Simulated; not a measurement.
# CH₆BF: nudged elastic band

CH₆BF, computed with RKS B3LYP/def2-TZVP.

It belongs to a series of runs on one base structure; here: band between the two ends. Figures and captions count atoms from 1; the log counts them from 0 in places.

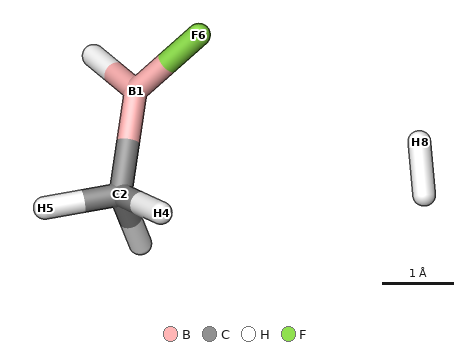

Fig. 1: The structure as given in the input (stick view, seen at a tilt; atoms are numbered from 1 in the order of the input).

**Results in brief**

- outcome: converged
- highest image above the start: 1.483 eV
- highest image above the end: 1.638 eV
- hardware: 4 threads of Arm Neoverse V1, 24 GiB of memory available, shared host
- wall time: 1.7 min (CPU time 6.2 min)
- peak memory: 0.21 GiB

Whether the highest image is a saddle point, and of what order, was not checked.

**Input file**
```yaml
crystal:
  periodic: [false, false, false]
  atoms:
    - { symbol: B, position_ang: [0.225007, 0.873759, 0.440192] }
    - { symbol: C, position_ang: [0.242187, 0.985205, 1.991833] }
    - { symbol: H, position_ang: [-0.416535, 0.216936, 2.415256] }
    - { symbol: H, position_ang: [1.233589, 0.872579, 2.432852] }
    - { symbol: H, position_ang: [-0.187521, 1.940059, 2.312614] }
    - { symbol: F, position_ang: [1.335355, 0.568043, -0.228179] }
    - { symbol: H, position_ang: [-0.755887, 1.042302, -0.224962] }
    - { symbol: H, position_ang: [-0.89655, -4.42466, -0.176037] }
    - { symbol: H, position_ang: [-1.017346, -4.646225, 0.52433] }
basis:
  gaussian: { orbitals: def2-TZVP }
hamiltonian:
  xc: b3lyp
neb:
  order_check: false
  images: 5
  f_tol: 0.05
  max_iterations: 60
  final_atoms:
    - { symbol: B, position_ang: [-0.13760989, -0.56096286, -1.02483717] }
    - { symbol: C, position_ang: [0.02391247, -0.08135928, 2.72664685] }
    - { symbol: H, position_ang: [-0.90679962, 0.18615973, 3.22604163] }
    - { symbol: H, position_ang: [0.82053279, -0.17016892, 3.46454251] }
    - { symbol: H, position_ang: [0.28515319, 0.69555183, 2.00781342] }
    - { symbol: F, position_ang: [1.04721041, -0.05733986, -1.32569132] }
    - { symbol: H, position_ang: [-1.065946, 0.18705266, -0.9818122] }
    - { symbol: H, position_ang: [-0.20397025, -1.73538519, -0.81942906] }
    - { symbol: H, position_ang: [-0.1001841, -1.03555011, 2.21462433] }
  initial_path:
    images:
      - { positions_ang: [[0.225007, 0.873759, 0.440192], [0.242187, 0.985205, 1.991833], [-0.416535, 0.216936, 2.415256], [1.233589, 0.872579, 2.432852], [-0.187521, 1.940059, 2.312614], [1.335355, 0.568043, -0.228179], [-0.755887, 1.042302, -0.224962], [-0.89655, -4.42466, -0.176037], [-1.017346, -4.646225, 0.52433]] }
      - { positions_ang: [[0.15017212, 0.58205376, 0.29334327], [0.15547738, 0.65762959, 1.97774027], [-0.61443216, 0.0316546, 2.38062319], [1.07879992, 0.35435442, 2.39818948], [-0.06612535, 1.63691448, 2.3150395], [1.27329276, 0.39042217, -0.36864987], [-0.84517791, 0.68265616, -0.35164169], [-0.64712714, -3.41879918, 0.03958382], [-0.72258062, -3.48888801, 0.80367103]] }
      - { positions_ang: [[0.07533724, 0.29034851, 0.14649454], [0.06876776, 0.33005418, 1.96364753], [-0.81232931, -0.15362679, 2.34599038], [0.92401083, -0.16387015, 2.36352697], [0.0552703, 1.33376997, 2.31746501], [1.21123052, 0.21280134, -0.50912075], [-0.93446881, 0.32301032, -0.47832139], [-0.39770428, -2.41293836, 0.25520464], [-0.42781525, -2.33155102, 1.08301207]] }
      - { positions_ang: [[0.00050236, -0.00135673, -0.0003542], [-0.01794186, 0.00247877, 1.9495548], [-1.01022647, -0.33890819, 2.31135757], [0.76922175, -0.68209473, 2.32886445], [0.17666595, 1.03062545, 2.31989051], [1.14916828, 0.03518052, -0.64959162], [-1.02375972, -0.03663552, -0.60500108], [-0.14828141, -1.40707755, 0.47082545], [-0.13304987, -1.17421403, 1.3623531]] }
      - { positions_ang: [[-0.04553506, -0.18789211, -0.34184852], [-0.00399041, -0.02546725, 2.20858549], [-0.97575085, -0.16388555, 2.61625226], [0.78632543, -0.51145279, 2.7074238], [0.21282836, 0.91893425, 2.21586481], [1.11518232, 0.00434039, -0.87495819], [-1.03782181, 0.0379272, -0.73060478], [-0.16684436, -1.51651343, 0.04074062], [-0.12209461, -1.12799272, 1.64644351]] }
      - { positions_ang: [[-0.09157248, -0.37442748, -0.68334284], [0.00996103, -0.05341326, 2.46761617], [-0.94127524, 0.01113709, 2.92114694], [0.80342911, -0.34081086, 3.08598315], [0.24899078, 0.80724304, 2.11183912], [1.08119637, -0.02649973, -1.10032475], [-1.05188391, 0.11248993, -0.85620849], [-0.1854073, -1.62594931, -0.38934422], [-0.11113935, -1.08177142, 1.93053392]] }
      - { positions_ang: [[-0.13760989, -0.56096286, -1.02483717], [0.02391247, -0.08135928, 2.72664685], [-0.90679962, 0.18615973, 3.22604163], [0.82053279, -0.17016892, 3.46454251], [0.28515319, 0.69555183, 2.00781342], [1.04721041, -0.05733986, -1.32569132], [-1.065946, 0.18705266, -0.9818122], [-0.20397025, -1.73538519, -0.81942906], [-0.1001841, -1.03555011, 2.21462433]] }
```

Launch command:
```bash
dft run input.yaml --threads 4 --pin off --max-ram 5120MiB --backend cpu --events-out ev --progress --plain --runs-dir out
```

**The program's output**
```
Engine: dft, aarch64-unknown-linux-gnu
Functional definition: B3LYP
  parameter a0 = 0.2
  parameter ax = 0.72
  parameter ac = 0.81
  exchange = (1 - a0 - ax)*slater_x + ax*b88_x + a0*exact_x
  correlation = (1 - ac)*vwn_rpa_c + ac*lyp_c
769 factors; their error is unknown
mean field evaluation 1: about -4524.6757 eV, gradient 5.7e1 eV
mean field evaluation 2: about -4522.3041 eV, gradient 6.4e1 eV
mean field evaluation 4: about -4531.2095 eV, gradient 4.4e0 eV
mean field evaluation 8: about -4531.2383 eV, gradient 6.8e-2 eV
mean field evaluation 16: about -4531.2353 eV, gradient 5.2e-6 eV
mean field -4531.23529686 eV, -166.5198257782 hartree, gradient 5.3e-6 eV, S^2 0.000000; 0 other end points of the search recorded, 0 dependent functions left out
the calculation of the forces begins
reference -4531.23560529 eV, -166.5198371125 hartree; 13, 13 occupied and 116, 116 virtual orbitals, 769 factors
769 factors; their error is unknown
mean field -4531.39032492 eV, -166.5255229541 hartree, gradient 5.6e-5 eV, S^2 0.000000; 0 other end points of the search recorded, 0 dependent functions left out
[... from here on the field's lines of each further geometry are left out, up to the last ...]
NEB iter   1: max|band force component| = 8.157e0 eV/Å  barrier→ = 3.5622 eV  barrier← = 3.7172 eV  Δτ_max = 0.1999 Å  (178 SCF iters)
NEB iter   2: max|band force component| = 2.658e0 eV/Å  barrier→ = 1.9675 eV  barrier← = 2.1225 eV  Δτ_max = 0.2000 Å  (162 SCF iters)
NEB iter   3: max|band force component| = 2.707e0 eV/Å  barrier→ = 1.1839 eV  barrier← = 1.3389 eV  Δτ_max = 0.1002 Å  (160 SCF iters)
NEB iter   4: max|band force component| = 2.747e0 eV/Å  barrier→ = 0.9076 eV  barrier← = 1.0627 eV  Δτ_max = 0.2000 Å  (145 SCF iters)
NEB iter   5: max|band force component| = 1.096e0 eV/Å  barrier→ = 1.0165 eV  barrier← = 1.1716 eV  Δτ_max = 0.1971 Å  (155 SCF iters)
NEB iter   6: max|band force component| = 9.587e-1 eV/Å  barrier→ = 1.3461 eV  barrier← = 1.5012 eV  Δτ_max = 0.0827 Å  (144 SCF iters)
NEB iter   7: max|band force component| = 1.212e0 eV/Å  barrier→ = 1.2294 eV  barrier← = 1.3844 eV  CI = image 4  Δτ_max = 0.1782 Å  (147 SCF iters)
NEB iter   8: max|band force component| = 1.590e0 eV/Å  barrier→ = 1.6841 eV  barrier← = 1.8391 eV  CI = image 4  Δτ_max = 0.0876 Å  (150 SCF iters)
NEB iter   9: max|band force component| = 1.265e0 eV/Å  barrier→ = 1.6668 eV  barrier← = 1.8218 eV  CI = image 4  Δτ_max = 0.0882 Å  (142 SCF iters)
NEB iter  10: max|band force component| = 1.270e0 eV/Å  barrier→ = 1.5322 eV  barrier← = 1.6872 eV  CI = image 4  Δτ_max = 0.0451 Å  (142 SCF iters)
NEB iter  11: max|band force component| = 2.469e-1 eV/Å  barrier→ = 1.5086 eV  barrier← = 1.6636 eV  CI = image 4  Δτ_max = 0.0884 Å  (143 SCF iters)
NEB iter  12: max|band force component| = 1.067e-1 eV/Å  barrier→ = 1.4998 eV  barrier← = 1.6548 eV  CI = image 4  Δτ_max = 0.0558 Å  (145 SCF iters)
NEB iter  13: max|band force component| = 1.260e-1 eV/Å  barrier→ = 1.4950 eV  barrier← = 1.6501 eV  CI = image 4  Δτ_max = 0.0279 Å  (147 SCF iters)
NEB iter  14: max|band force component| = 1.450e-1 eV/Å  barrier→ = 1.4923 eV  barrier← = 1.6473 eV  CI = image 4  Δτ_max = 0.0140 Å  (145 SCF iters)
NEB iter  15: max|band force component| = 1.376e-1 eV/Å  barrier→ = 1.4908 eV  barrier← = 1.6459 eV  CI = image 4  Δτ_max = 0.0279 Å  (148 SCF iters)
NEB iter  16: max|band force component| = 1.110e-1 eV/Å  barrier→ = 1.4881 eV  barrier← = 1.6431 eV  CI = image 4  Δτ_max = 0.0559 Å  (149 SCF iters)
NEB iter  17: max|band force component| = 3.376e-1 eV/Å  barrier→ = 1.4843 eV  barrier← = 1.6394 eV  CI = image 4  Δτ_max = 0.0279 Å  (143 SCF iters)
NEB iter  18: max|band force component| = 1.114e-1 eV/Å  barrier→ = 1.4833 eV  barrier← = 1.6384 eV  CI = image 4  Δτ_max = 0.0559 Å  (144 SCF iters)
NEB iter  19: max|band force component| = 1.583e-1 eV/Å  barrier→ = 1.4830 eV  barrier← = 1.6381 eV  CI = image 4  Δτ_max = 0.0279 Å  (148 SCF iters)
NEB iter  20: max|band force component| = 6.899e-2 eV/Å  barrier→ = 1.4829 eV  barrier← = 1.6380 eV  CI = image 4  Δτ_max = 0.0559 Å  (148 SCF iters)
the calculation of the forces begins
reference -4531.30565514 eV, -166.5224113972 hartree; 13, 13 occupied and 116, 116 virtual orbitals, 769 factors
769 factors; their error is unknown
mean field evaluation 896: about -4529.7524 eV, gradient 2.4e-5 eV
mean field -4529.75237134 eV, -166.4653292702 hartree, gradient 2.4e-5 eV, S^2 0.000000; 1 other end points of the search recorded, 0 dependent functions left out
the calculation of the forces begins
reference -4529.75260311 eV, -166.4653377877 hartree; 13, 13 occupied and 116, 116 virtual orbitals, 769 factors
NEB iter  21: max|band force component| = 2.774e-2 eV/Å  barrier→ = 1.4829 eV  barrier← = 1.6380 eV  CI = image 4  Δτ_max = 0.0000 Å  (303 SCF iters)
```

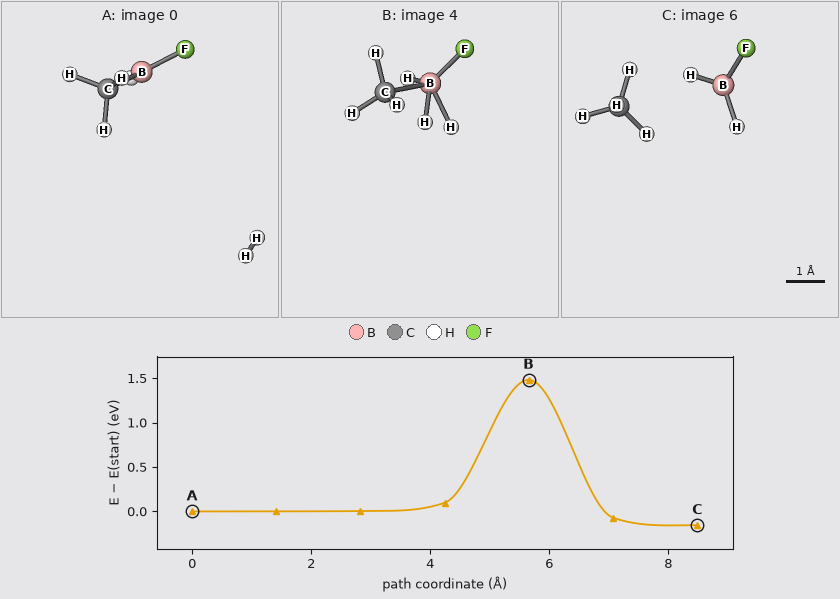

Fig. 2: Images of the last band (counted from 0; ball-and-stick, seen at a tilt) above the energy along the path; the line is a cubic interpolation that uses the forces. The highest image is number 4, 1.483 eV above the start and 1.638 eV above the end (the climbing image); the end lies 0.155 eV below the start. The path is 8.49 Å long. The band converged in 21 iterations.

```
Total energy: -4529.75260311 eV, -166.4653377877 hartree
Atom 0 at    -0.056718    -0.315653     0.177904 Å, force    -0.000011     0.003134    -0.005432 eV/Å
Atom 1 at    -0.020396    -0.027404     1.932719 Å, force    -0.000231     0.002302     0.003695 eV/Å
Atom 2 at    -0.993646    -0.110218     2.412583 Å, force     0.000082     0.000441    -0.000423 eV/Å
Atom 3 at     0.745062    -0.508422     2.546173 Å, force    -0.000525    -0.000510     0.000248 eV/Å
Atom 4 at     0.252944     1.023207     1.845304 Å, force     0.000890    -0.000229     0.000156 eV/Å
Atom 5 at     1.138225     0.069291    -0.376036 Å, force    -0.001559    -0.000846     0.001174 eV/Å
Atom 6 at    -1.093023     0.114423    -0.216524 Å, force    -0.000158    -0.000822     0.000420 eV/Å
Atom 7 at    -0.186738    -1.610662     0.088463 Å, force     0.000795     0.000055     0.001420 eV/Å
Atom 8 at    -0.023412    -1.206564     1.077313 Å, force     0.000716    -0.003525    -0.001258 eV/Å
Dipole moment:    -0.198900    -0.198464     0.467316 e Å
this run last wrote the band of iteration 21 to [file]
```

**The last band as extended XYZ (Å, eV, eV/Å)**
```
9
Properties=species:S:1:pos:R:3:forces:R:3 image=0 energy=-4531.23530
B     0.2250    0.8738    0.4402    0.0022   0.0078  -0.0016
C     0.2422    0.9852    1.9918   -0.0027  -0.0079   0.0109
H    -0.4165    0.2169    2.4153    0.0049   0.0090  -0.0013
H     1.2336    0.8726    2.4329   -0.0073   0.0011  -0.0033
H    -0.1875    1.9401    2.3126    0.0045  -0.0066  -0.0043
F     1.3354    0.5680   -0.2282   -0.0004   0.0002   0.0002
H    -0.7559    1.0423   -0.2250   -0.0012  -0.0032  -0.0007
H    -0.8965   -4.4247   -0.1760   -0.0025  -0.0050   0.0172
H    -1.0173   -4.6462    0.5243    0.0024   0.0047  -0.0172
9
Properties=species:S:1:pos:R:3:forces:R:3 image=1 energy=-4531.23427
B     0.1677    0.6495    0.3858    0.0003   0.0029   0.0071
C     0.1898    0.7379    1.9391   -0.0011  -0.0132   0.0008
H    -0.4817   -0.0253    2.3511    0.0019   0.0043  -0.0015
H     1.1796    0.5986    2.3757   -0.0016   0.0019  -0.0001
H    -0.2215    1.6944    2.2768    0.0016   0.0054  -0.0019
F     1.2675    0.3176   -0.2877   -0.0012   0.0016  -0.0020
H    -0.8081    0.8568   -0.2757    0.0001  -0.0011  -0.0019
H    -0.6177   -3.5909    0.0381    0.0005  -0.0017   0.0011
H    -0.9132   -3.8106    0.6846   -0.0005  -0.0001  -0.0017
9
Properties=species:S:1:pos:R:3:forces:R:3 image=2 energy=-4531.23082
B     0.0717    0.3839    0.3686   -0.0019   0.0036   0.0037
C     0.1169    0.5164    1.9183    0.0006  -0.0011  -0.0023
H    -0.7100   -0.0334    2.3782    0.0009   0.0005   0.0004
H     1.0578    0.1887    2.3621    0.0011   0.0026   0.0004
H    -0.0469    1.5661    2.1915   -0.0005   0.0020   0.0004
F     1.1654    0.0483   -0.3131    0.0008  -0.0007  -0.0008
H    -0.9103    0.5857   -0.2855    0.0007   0.0025   0.0000
H    -0.3463   -2.8779    0.0932    0.0027  -0.0038   0.0005
H    -0.6362   -2.9499    0.7746   -0.0043  -0.0057  -0.0022
9
Properties=species:S:1:pos:R:3:forces:R:3 image=3 energy=-4531.13814
B    -0.0091    0.1818    0.3507    0.0048   0.0707   0.0277
C     0.0227    0.2582    1.9090    0.0133   0.0620  -0.0019
H    -0.9276   -0.0136    2.3711    0.0096   0.0117  -0.0050
H     0.8266   -0.3287    2.3594    0.0136   0.0331  -0.0348
H     0.2184    1.3056    2.1709   -0.0144   0.0423   0.0595
F     1.1368    0.1305   -0.3302    0.0032   0.0222   0.0073
H    -1.0086    0.2501   -0.3027    0.0158   0.0317  -0.0143
H    -0.3013   -2.2345    0.1158   -0.0165  -0.1086   0.0060
H    -0.1955   -2.1213    0.8438   -0.0296  -0.1652  -0.0445
9
Properties=species:S:1:pos:R:3:forces:R:3 image=4 energy=-4529.75237
B    -0.0567   -0.3157    0.1779    0.0000   0.0031  -0.0054
C    -0.0204   -0.0274    1.9327   -0.0002   0.0023   0.0037
H    -0.9936   -0.1102    2.4126    0.0001   0.0004  -0.0004
H     0.7451   -0.5084    2.5462   -0.0005  -0.0005   0.0002
H     0.2529    1.0232    1.8453    0.0009  -0.0002   0.0002
F     1.1382    0.0693   -0.3760   -0.0016  -0.0008   0.0012
H    -1.0930    0.1144   -0.2165   -0.0002  -0.0008   0.0004
H    -0.1867   -1.6107    0.0885    0.0008   0.0001   0.0014
H    -0.0234   -1.2066    1.0773    0.0007  -0.0035  -0.0013
9
Properties=species:S:1:pos:R:3:forces:R:3 image=5 energy=-4531.30541
B    -0.1074   -0.5171   -0.5124    0.0001  -0.0466  -0.1408
C     0.0026   -0.1057    2.3255    0.0082  -0.0456   0.0494
H    -0.9419    0.0159    2.8512    0.0014   0.0180   0.0629
H     0.7994   -0.3610    3.0202    0.0049   0.0244   0.0924
H     0.2566    0.8187    1.8102   -0.0070  -0.0296   0.0048
F     1.0818    0.0249   -0.7317   -0.0249   0.0136  -0.0512
H    -1.0644    0.1930   -0.4985    0.0167   0.0204  -0.0425
H    -0.1664   -1.7035   -0.3997    0.0060  -0.0119  -0.0790
H    -0.0981   -0.9372    1.6231   -0.0055   0.0573   0.1040
9
Properties=species:S:1:pos:R:3:forces:R:3 image=6 energy=-4531.39033
B    -0.1376   -0.5610   -1.0248    0.0212  -0.0249   0.0074
C     0.0239   -0.0814    2.7266    0.0041   0.0159   0.0035
H    -0.9068    0.1862    3.2260    0.0121  -0.0076  -0.0118
H     0.8205   -0.1702    3.4645   -0.0093  -0.0014  -0.0106
H     0.2852    0.6956    2.0078   -0.0050  -0.0177   0.0150
F     1.0472   -0.0573   -1.3257   -0.0107   0.0057  -0.0013
H    -1.0659    0.1871   -0.9818    0.0016  -0.0087  -0.0033
H    -0.2040   -1.7354   -0.8194   -0.0133   0.0272  -0.0061
H    -0.1002   -1.0355    2.2146   -0.0008   0.0116   0.0073
```
